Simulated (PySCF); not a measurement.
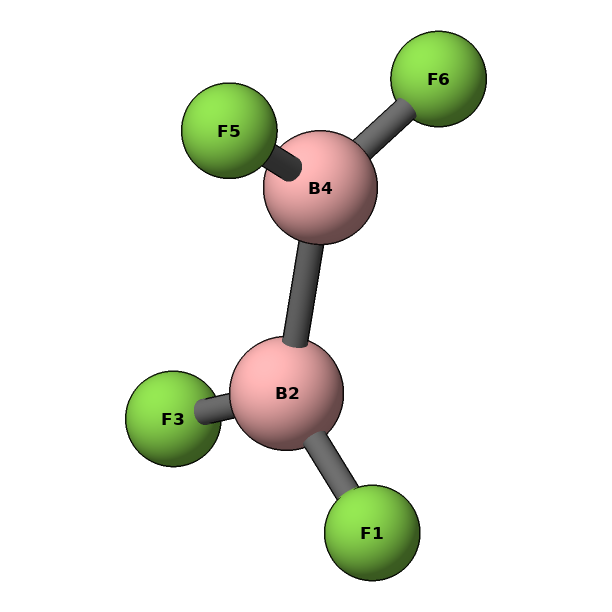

The geometry was computed by an optimisation with PBE0-D3(BJ)/def2-SVP. No frequency run is at hand to confirm it as a minimum. Level of theory: GIAO PBE0/pcSseg-1 NMR shielding, non-relativistic, IEF-PCM cyclohexane (PySCF 2.14.0). Principal shieldings σ11 ≤ σ22 ≤ σ33, span Ω = σ33 − σ11, skew κ = 3(σiso − σ22)/Ω.

Give the shielding tensors of the F atoms.

```tsv
atom	σ11	σ22	σ33	σiso	Ω	κ
F1, F3, F5…	7.4	282.6	358.4	216.1	351.0	−0.57
```

Shieldings and span in ppm.

The PBE0/pcSseg-1 NMR shielding run behind this (6 atoms in its input) took 6.7 s on one thread of Arm Neoverse N1, with a peak memory of 0.47 GiB. The host was shared with other jobs.
